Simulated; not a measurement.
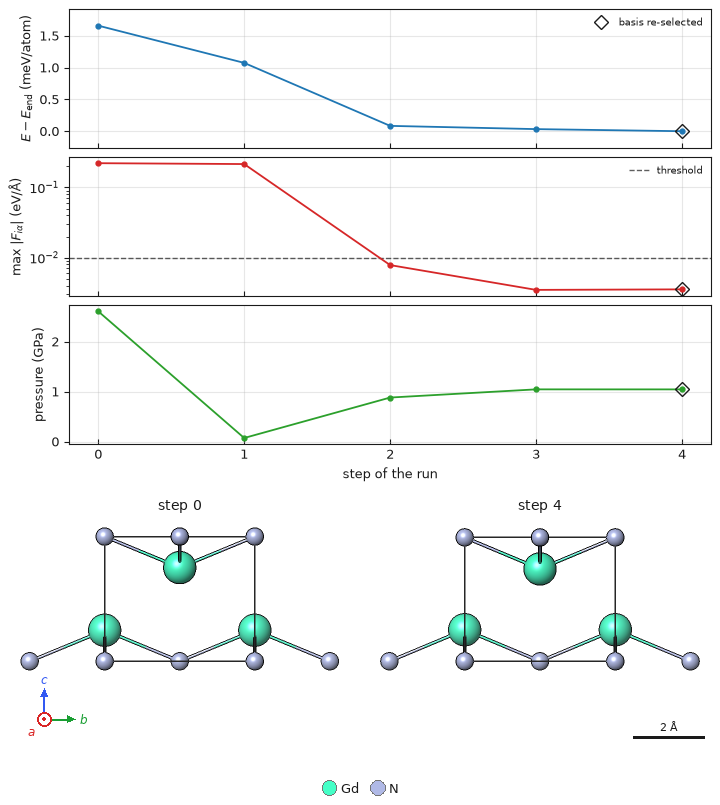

First and last geometry of a relaxation of solid GdN (built on the PbO type), with the history of the run. Style: polyhedral. Shown: the cell of the calculation, along the a axis.

Case: volume × 0.980.

Theory: DFT PBE, scalar-relativistic, plane waves, PAW. (plane-wave cutoff 420 eV; k-point mesh 8 × 8 × 10; occupations gaussian; smearing width 0.05 eV; collinear spin; cell relaxed at fixed volume; force threshold 0.01 eV/Å; at most 40 steps)

**What do the curves and the structures tell?**

It converged. The largest moves relative to the cell, 0.021 Å, are those of Gd atoms. N stays in place. The drawn cell changes at constant volume: a = b 4.265 → 4.279 Å (+0.3 %), c 3.543 → 3.520 Å (−0.7 %). Among the contacts that change: Gd–Gd 3.493 → 3.517 Å, Gd–Gd 3.543 → 3.520 Å, Gd–Gd 3.502 → 3.484 Å, Gd–N 2.307 → 2.320 Å. The space group stays P4/nmm (No. 129). After 3 accepted moves (4 points after the start) the energy has fallen by 1.7 meV per atom. Largest force component: 0.22 eV/Å at the start, 0.0035 eV/Å at the end. The pressure goes from 2.61 to 1.04 GPa. At 1 point the geometry stayed and the basis and grid were re-selected for the new cell (energy shift of less than 0.05 meV per atom at most each time). The run took 2.1 min on 2 threads of Arm Neoverse V2, with other jobs on the host, peak memory 0.6 GiB.

| step | E − E(0), meV/atom | largest force component, eV/Å | pressure, GPa | note |
| --- | --- | --- | --- | --- |
| 0 | 0.00 | 0.2221 | 2.61 |  |
| 1 | -0.59 | 0.2159 | 0.07 |  |
| 2 | -1.58 | 0.0078 | 0.88 |  |
| 3 | -1.63 | 0.0035 | 1.04 |  |
| 4 | -1.66 | 0.0035 | 1.04 | same geometry, new basis |
